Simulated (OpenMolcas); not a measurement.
**A workflow on SO2 (sulfur dioxide)**

Aim: the energy (UHF/STO-3G), then the energy (CASSCF(4,4)/STO-3G), then the energy (CASPT2(4,4)/STO-3G), then a single-point energy (SC-NEVPT2(4,4)/STO-3G), then the energy (MRCI(4,4)/STO-3G) of SO2 (sulfur dioxide). 

The results are computed with OpenMolcas 26.06.

5 further runs of the same task are left out: 1 for a known fault of the program, 4 that didn't finish.

**1. The system as given**

The species is SO2 (3 atoms), meant as a singlet with charge 0. As SMILES, `O=S=O`. The S2–O3 distance was set to 2.147 Å, away from the relaxed value.

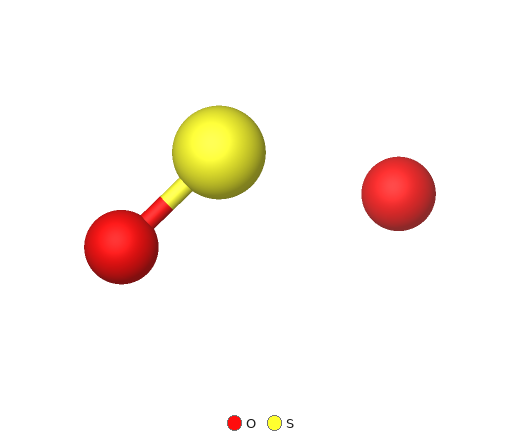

The structure, seen from a chosen angle (oxygen red, sulfur yellow).

**2. The energy at UHF/STO-3G (run 1)**

The input, step1.inp:

```
* O2S Hartree-Fock
>>> EXPORT MOLCAS_PRINT=2
&GATEWAY
BasLib=$CurrDir
Coord
3
angstrom
O       -1.192110       1.326229      -0.502475
S        0.051830       1.037709       0.143825
O        0.704900      -1.003280       0.272720
Basis=STO-3G
Group=NoSym
&SEWARD
&SCF
UHF
Scramble=0.25
PrOrbitals=1 1
```

The basis set STO-3G is read from a file made from the Basis Set Exchange's data (not shown).

Launch:

```bash
$ export MOLCAS_MEM=1860
$ pymolcas step1.inp > step1.log
```

What it wrote:

```text
--- Start Module: gateway ---
[...]
--- Stop Module: gateway /rc=_RC_ALL_IS_WELL_ ---
--- Start Module: seward ---
[...]
      Basis functions           19
--- Stop Module: seward /rc=_RC_ALL_IS_WELL_ ---
--- Start Module: scf ---
[...]
       Convergence after  36 Iterations
[...]
::    Total SCF energy                               -540.7366589162
[...]
      Total spin, S                                     0.9377863200
[...]
      Total electronic charge=   32.000000
      Total            charge=   -0.000000
[...]
      Dipole Moment (debye):
      Origin of the operator (angstrom)=   -0.0959    0.5995    0.0144
                   X=  5.0939E-01               Y=  6.2149E-02               Z=  2.8474E-01           Total=  5.8687E-01
      Quadrupole Moment (debye*angstrom):
[...]
--- Stop Module: scf /rc=_RC_ALL_IS_WELL_ ---
[...]
```

It took 2.4 s on 1 thread of Arm Neoverse V1, shared host; peak memory 0.37 GiB.

**3. A single-point energy at CASSCF(4,4)/STO-3G (run 2)**

The input, step2.input:

```
&GATEWAY
BasLib=$CurrDir
Coord
3
angstrom
O       -1.192110       1.326229      -0.502475
S        0.051830       1.037709       0.143825
O        0.704900      -1.003280       0.272720
Basis=STO-3G
Group=NoSym
&SEWARD
&RASSCF
FileOrb=$CurrDir/step1.UnaOrb
Spin=1
Nactel=4 0 0
Inactive=14
Ras2=4
OrbListing=Nothing
```

The basis set STO-3G is read from a file made from the Basis Set Exchange's data (not shown).

Launch:

```bash
$ export MOLCAS_MEM=1860
$ pymolcas step2.input > step2.log
```

What it wrote:

```text
--- Start Module: gateway ---
[...]
--- Stop Module: gateway /rc=_RC_ALL_IS_WELL_ ---
--- Start Module: seward ---
[...]
      Basis functions           19
--- Stop Module: seward /rc=_RC_ALL_IS_WELL_ ---
--- Start Module: rasscf ---
[...]
      Number of active orbitals                  4
[...]
      Spin quantum number                      0.0
[...]
      Active orbitals                            4
[...]
      Number of CSFs                            20
[...]
      Number of root(s) required                 1
[...]
      Convergence after 16 iterations
[...]
      printout of CI-coefficients larger than  0.05 for root  1
      energy=    -540.755611
      conf/sym  1111     Coeff  Weight
             1  2200  -0.67761 0.45915
             6  2020   0.55361 0.30649
            10  udud   0.27434 0.07526
            14  0202   0.28031 0.07857
            15  uudd  -0.11696 0.01368
            20  0022  -0.25814 0.06664
      Natural orbitals and occupation numbers for root  1
      sym 1:   1.620396   1.164583   0.835433   0.379588
      ************************************************************************************************************************
      *                                                    Final results                                                     *
[...]
::    RASSCF root number  1 Total energy:   -540.75561065
[...]
      Total electronic charge=   32.000000
      Total            charge=   -0.000000
[...]
      Dipole Moment (debye):
      Origin of the operator (angstrom)=   -0.0959    0.5995    0.0144
                   X=  5.0507E-01               Y=  7.6902E-02               Z=  2.8402E-01           Total=  5.8454E-01
      Quadrupole Moment (debye*angstrom):
[...]
--- Stop Module: rasscf /rc=_RC_ALL_IS_WELL_ ---
[...]
```

It took 2 s on 1 thread of Arm Neoverse V1, shared host; peak memory 0.37 GiB.

**4. A single-point energy at CASPT2(4,4)/STO-3G (run 3)**

The input, step3.input:

```
* O2S CASPT2
>>> EXPORT MOLCAS_PRINT=2

&GATEWAY
  BasLib
  $CurrDir
  Coord
  3
  angstrom
  O       -1.192110       1.326229      -0.502475
  S        0.051830       1.037709       0.143825
  O        0.704900      -1.003280       0.272720
  Basis
  STO-3G
  Group
  NoSym

&SEWARD

&RASSCF
  FileOrb
  $CurrDir/step2.RasOrb
  Spin
  1
  Nactel
  4 0 0
  Inactive
  14
  Ras2
  4
  OrbListing
  Nothing

&CASPT2
  Imaginary
  0.1
  Frozen
  7
```

The basis set STO-3G is read from a file made from the Basis Set Exchange's data (not shown).

Launch:

```bash
$ export MOLCAS_MEM=1860
$ pymolcas step3.input > step3.log
```

What it wrote:

```text
--- Start Module: gateway ---

                                              &GATEWAY

                       available to each process: 1.9 GB of memory, 1 thread

 Basis Set     1 Label: O.STO-3G
 Basis set is read from library:.
 basistype.tbl is not found

 Basis Set     2 Label: S.STO-3G
 Basis set is read from library:.
 basistype.tbl is not found

 Basis Set     3 Label: O.STO-3G
 Basis set is read from library:.
 basistype.tbl is not found

++    Symmetry information:
      ---------------------

                    Character Table for C1

                             E
                    a        1  x, y, xy, Rz, z, xz, Ry, yz, Rx, I
--

++    Basis set information:
      ----------------------

      Basis set label: O.STO-3G.........

      Electronic valence basis set:
      ------------------
      Associated Effective Charge   8.000000 au
      Associated Actual Charge      8.000000 au
      Nuclear Model: Point charge

      Shell  nPrim  nBasis  Cartesian Spherical Contaminant
         s       6       2        X
[... 108 lines left out ...]
      Nuclear repulsion energy =   89.79441038
[... 77 lines left out ...]
      Convergence after  4 iterations
[... 10 lines left out ...]
      printout of CI-coefficients larger than  0.05 for root  1
[... 1 line left out ...]
      conf/sym  1111     Coeff  Weight
[... 11 lines left out ...]
      *                                                    Final results                                                     *
[... 6 lines left out ...]
      RASSCF energy for state  1                   -540.75561065
[... 12 lines left out ...]
::    RASSCF root number  1 Total energy:   -540.75561065
[... 29 lines left out ...]
      Dipole Moment (debye):
[... 13 lines left out ...]
      Spin density orbitals for root   1 are written to the SPDORB.1 file
[... 52 lines left out ...]
      Imaginary shift                            0.10
[... 3 lines left out ...]
--------------------------------------------------------------------------------
 Estimated memory requirements:
  POLY3 :                   250840
  RHS:                      253264
  SIGMA :                   251792
  PRPCTL:                        0
 Available workspace:    232490254

++ CASPT2 computation for group   1

********************************************************************************
 Multi-State initialization phase begins for group   1
--------------------------------------------------------------------------------
********************************************************************************
 Compute H0 matrices for state    1
--------------------------------------------------------------------------------
--------------------------------------------------------------------------------
 H0 matrices have been computed.

********************************************************************************
  CASPT2 EQUATION SOLUTION
--------------------------------------------------------------------------------
 Invalid disk address                    -8
 I/O error in DaFile_checkarg
 Unit =                    45

--- Stop Module: caspt2 /rc=-6 ---

.########################.
.# Non-zero return code #.
.########################.

    Timing: Wall=1.54 User=1.09 System=0.41
```

Wall time 1.9 s (1 thread of Arm Neoverse V1, shared host); peak memory 0.37 GiB.

The run ended with an error.

**5. The energy at SC-NEVPT2(4,4)/STO-3G (run 4)**

The input, step4.input:

```
* O2S NEVPT2
>>> EXPORT MOLCAS_PRINT=2

&GATEWAY
  BasLib=$CurrDir
  Coord
  3
  angstrom
  O       -1.192110       1.326229      -0.502475
  S        0.051830       1.037709       0.143825
  O        0.704900      -1.003280       0.272720
  Basis=STO-3G
  Group=NoSym

&SEWARD

&RASSCF
  FileOrb=$CurrDir/step2.RasOrb
  Spin=1
  Nactel=4 0 0
  Inactive=14
  Ras2=4
  OrbListing=Nothing

&CASPT2
  SC-NEVPT2
  Frozen=7
```

The basis set STO-3G is read from a file made from the Basis Set Exchange's data (not shown).

Launch:

```bash
$ export MOLCAS_MEM=1860
$ pymolcas step4.input > step4.log
```

What it wrote:

```text
--- Start Module: gateway ---
[...]
--- Stop Module: gateway /rc=_RC_ALL_IS_WELL_ ---
[...]
      Basis functions           19
[...]
--- Start Module: rasscf ---
[...]
      Number of active orbitals                  4
[...]
      Spin quantum number                      0.0
[...]
      Active orbitals                            4
[...]
      Number of CSFs                            20
[...]
      Number of root(s) required                 1
[...]
      Convergence after  4 iterations
[...]
      printout of CI-coefficients larger than  0.05 for root  1
      energy=    -540.755611
      conf/sym  1111     Coeff  Weight
             1  2200  -0.67761 0.45915
             6  2020   0.55361 0.30649
            10  udud   0.27434 0.07526
            14  0202   0.28031 0.07857
            15  uudd  -0.11696 0.01368
            20  0022  -0.25814 0.06664
      Natural orbitals and occupation numbers for root  1
      sym 1:   1.620396   1.164584   0.835432   0.379588
      ************************************************************************************************************************
      *                                                    Final results                                                     *
[...]
::    RASSCF root number  1 Total energy:   -540.75561065
[...]
      Total electronic charge=   32.000000
      Total            charge=   -0.000000
[...]
      Dipole Moment (debye):
      Origin of the operator (angstrom)=   -0.0959    0.5995    0.0144
                   X=  5.0508E-01               Y=  7.6886E-02               Z=  2.8403E-01           Total=  5.8454E-01
      Quadrupole Moment (debye*angstrom):
[...]
--- Stop Module: rasscf /rc=_RC_ALL_IS_WELL_ ---
--- Start Module: caspt2 ---
[...]
 ###    WARNING: User changed nr of frozen orbitals.                         ###
 ###############################################################################
[...]
      E2 (Variational):          -0.0512833784
[...]
      E2 (Variational):          -0.0511209012
      Total energy:            -540.8067315552
[...]
      Reference weight:           0.97526
[...]
::    SC-NEVPT2 Root  1     Total energy:   -540.80673156
[...]
--- Stop Module: caspt2 /rc=_RC_ALL_IS_WELL_ ---
[...]
```

Wall time 1.8 s (1 thread of Arm Neoverse V1, shared host); peak memory 0.37 GiB.

**6. The energy at MRCI(4,4)/STO-3G (run 5)**

The input, step5.inp:

```
* O2S MRCI

&GATEWAY
  BASLIB
  $CurrDir
  COORD
  3
  angstrom
  O       -1.192110       1.326229      -0.502475
  S        0.051830       1.037709       0.143825
  O        0.704900      -1.003280       0.272720
  BASIS
  STO-3G
  GROUP
  NoSym

&SEWARD

&RASSCF
  FILEORB
  $CurrDir/step2.RasOrb
  SPIN
  1
  NACTEL
  4 0 0
  INACTIVE
  14
  RAS2
  4
  ORBLISTING
  Nothing

&MOTRA
  LUMORB
  FROZEN
  7

&GUGA
  ELECTRONS
  18
  SPIN
  1
  INACTIVE
  7
  ACTIVE
  4
  CIALL
  1

&MRCI
  SDCI
```

The basis set STO-3G is read from a file made from the Basis Set Exchange's data (not shown).

Launch:

```bash
$ export MOLCAS_MEM=1860
$ pymolcas step5.inp > step5.log
```

What it wrote:

```text
--- Start Module: gateway ---
[...]
--- Stop Module: gateway /rc=_RC_ALL_IS_WELL_ ---
[...]
      Basis functions           19
[...]
      Number of active orbitals                  4
[...]
      Spin quantum number                      0.0
[...]
      Active orbitals                            4
[...]
      Number of CSFs                            20
[...]
      Number of root(s) required                 1
[...]
      Convergence after  4 iterations
[...]
      printout of CI-coefficients larger than  0.05 for root  1
      energy=    -540.755611
      conf/sym  1111     Coeff  Weight
             1  2200  -0.67761 0.45915
             6  2020   0.55361 0.30649
            10  udud   0.27434 0.07526
            14  0202   0.28031 0.07857
            15  uudd  -0.11696 0.01368
            20  0022  -0.25814 0.06664
      Natural orbitals and occupation numbers for root  1
      sym 1:   1.620396   1.164584   0.835432   0.379588
      ************************************************************************************************************************
      *                                                    Final results                                                     *
[...]
::    RASSCF root number  1 Total energy:   -540.75561065
[...]
      Dipole Moment (debye):
      Origin of the operator (angstrom)=   -0.0959    0.5995    0.0144
                   X=  5.0508E-01               Y=  7.6886E-02               Z=  2.8403E-01           Total=  5.8454E-01
      Quadrupole Moment (debye*angstrom):
[...]
      *** WARNING: Default frozen orbitals is overwritten by user input.
      *** Default values:   7
[...]
--- Start Module: guga ---
[...]
--- Stop Module: guga /rc=_RC_ALL_IS_WELL_ ---
--- Start Module: mrci ---
[...]
       (But an ACPF correction will be computed)
       USE THE DEFAULT ACPF G-VALUE GFAC=  0.11111111111111110
[...]
                      CI ENERGY:  -540.83116296
[...]
                ACPF CORRECTION:    -0.00727185
[...]
      Total electronic charge=   32.000000
      Total            charge=   -0.000000
[...]
     ACPF CORRECTION:     -0.00727185
[...]
  CI State   1     Total energy:   -540.83116296     QDav:     -0.00828046     QACPF:     -0.00727185
[...]
--- Stop Module: mrci /rc=_RC_ALL_IS_WELL_ ---
[...]
```

Wall time 3.9 s (1 thread of Arm Neoverse V1, shared host); peak memory 0.37 GiB.

**7. Outcome**

```
                                                    quantity                value
                             run 1, UHF/STO-3G: total energy        -540.73666 Eh
                            run 1, UHF/STO-3G: dipole moment               0.59 D
                              run 1, UHF/STO-3G: HOMO energy             -7.61 eV
                              run 1, UHF/STO-3G: LUMO energy              6.82 eV
                            run 1, UHF/STO-3G: HOMO–LUMO gap             14.43 eV
                                     run 1, UHF/STO-3G: ⟨S²⟩                1.817
                     run 2, CASSCF(4,4)/STO-3G: total energy        -540.75561 Eh
   run 2, CASSCF(4,4)/STO-3G: dipole moment (CASSCF density)               0.58 D
                  run 4, SC-NEVPT2(4,4)/STO-3G: total energy        -540.80673 Eh
run 4, SC-NEVPT2(4,4)/STO-3G: dipole moment (CASSCF density)               0.58 D
                       run 5, MRCI(4,4)/STO-3G: total energy        -540.83116 Eh
     run 5, MRCI(4,4)/STO-3G: dipole moment (CASSCF density)               0.58 D
                                   run 3, CASPT2(4,4)/STO-3G  no result (crashed)
```

**Reading.** ⟨S²⟩ (run 1, UHF/STO-3G) is 1.82 where a pure singlet has 0.00: the reference is spin-contaminated. Mulliken charges (run 1, UHF/STO-3G) run from -0.28 on O1 to +0.32 on S2; they depend strongly on the basis. 1 of the 5 runs did not end normally.
